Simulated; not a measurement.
# Breaking a chain at one bond: linear Cu chain

Runs of a linear Cu chain, by PBEsol; each point is a run of its own. Both spins are treated alike. The vertical scale is logarithmic.

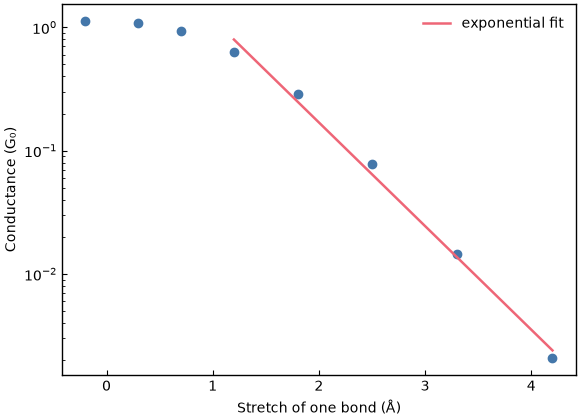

With the bond near its usual length the chain conducts 1.12 G₀; stretched by 4.2 Å it has 0.0021 G₀ left. Beyond 0.9 Å of stretch the conductance falls by a factor e for every 0.52 Å, which is a decay of β = 1.93 per Å. Single conductances are uncertain: the largest of the program's own error estimates, for the leads' distance from neutral, reaches 33 %, and others add to it.

| Stretch of one bond (Å) | Conductance (G₀) |
| --- | --- |
| −0.2 | 1.1 |
| 0.3 | 1.1 |
| 0.7 | 0.93 |
| 1.2 | 0.63 |
| 1.8 | 0.29 |
| 2.5 | 0.078 |
| 3.3 | 0.014 |
| 4.2 | 0.0021 |

Values given without a source come from calculations.

Measured cost of this study's runs, whether or not they are used above (SCF, transmission and DOS, PBEsol, Cu, 12 atoms, cutoff 420 eV), all on 4 threads of Arm Neoverse V1, shared host:

| k-mesh | runs | wall time |
| --- | --- | --- |
| 1×1×5 | 6 | 46 to 60 s each |
| 1×1×4 | 2 | 54 to 56 s each |
